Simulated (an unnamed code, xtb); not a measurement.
## Ligand exchange: SnH4 + C3H8S → SnH3(SH) + C3H8

Species: SnH4 `[SnH4]`, singlet; C3H8S (2-propanethiol) `CC(C)S`, singlet; SnH3(SH), singlet; C3H8 (propane) `CCC`, singlet. The partners trade H for SH: Sn–H and C–SH bonds give way to Sn–SH and C–H.

Shapes, held fixed at every level: PBE0-D4/def2-TZVP. Flexible molecules stand in one conformer, not always the lowest. Programs: unnamed code, xtb 6.7.1. The zero-point and thermal change to 298 K, harmonic and unscaled (PBE0-D4/def2-TZVP), is +9.6 kJ/mol.

```
                level                    kind  ΔH(298 K) (kJ/mol)  less CCSD(T)/def2-TZVPP
             GFN0-xTB          semi-empirical               -42.0                    +45.6
          HF/def2-SVP            Hartree–Fock              -102.8                    -15.2
     SPW92/def2-TZVPP                     LDA               -77.5                    +10.1
  BHLYP-D4/def2-TZVPP           global hybrid               -96.7                     -9.1
r2SCAN0-D4/def2-TZVPP           global hybrid               -93.7                     -6.1
   wB97M-V/def2-TZVPP  range-separated hybrid               -89.1                     -1.5
    B2PLYP/def2-TZVPP           double hybrid               -94.9                     -7.3
        CCSD/def2-SVP   coupled cluster or CI               -86.1                     +1.5
   CCSD(T)/def2-TZVPP   coupled cluster or CI               -87.6                      0.0
```

The highest level, CCSD(T)/def2-TZVPP, gives ΔH(298 K) = -87.6 kJ/mol; the levels span -102.8 to -42.0. The column of differences is taken from that level and isn't an error. No measured value is set beside it here. For atoms past krypton def2 sets carry core potentials with scalar relativity. Outer-core shells of Sn are correlated in most correlated rows, in sets that cover them unevenly.

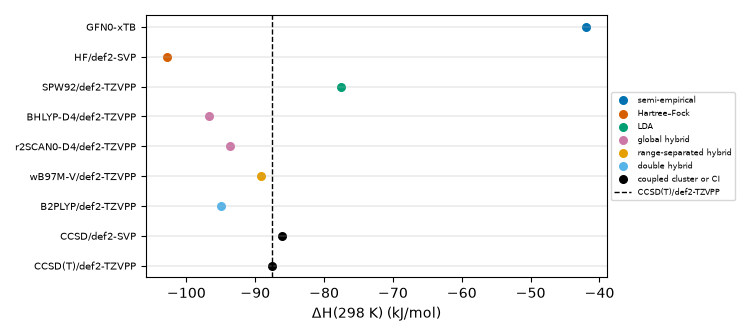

The values of the table, level by level.

Cost: timed runs behind this, on various AMD EPYC and Intel Xeon processors (where recorded). Of these: PBE0-D4/def2-TZVP vibrational analysis in the unnamed code (4 runs, 5 to 12 atoms), 22 s to 1.7 min each on 2 to 4 threads. Each time covers all that its run computed. Some hosts were shared with other jobs. The unnamed code was a development build.
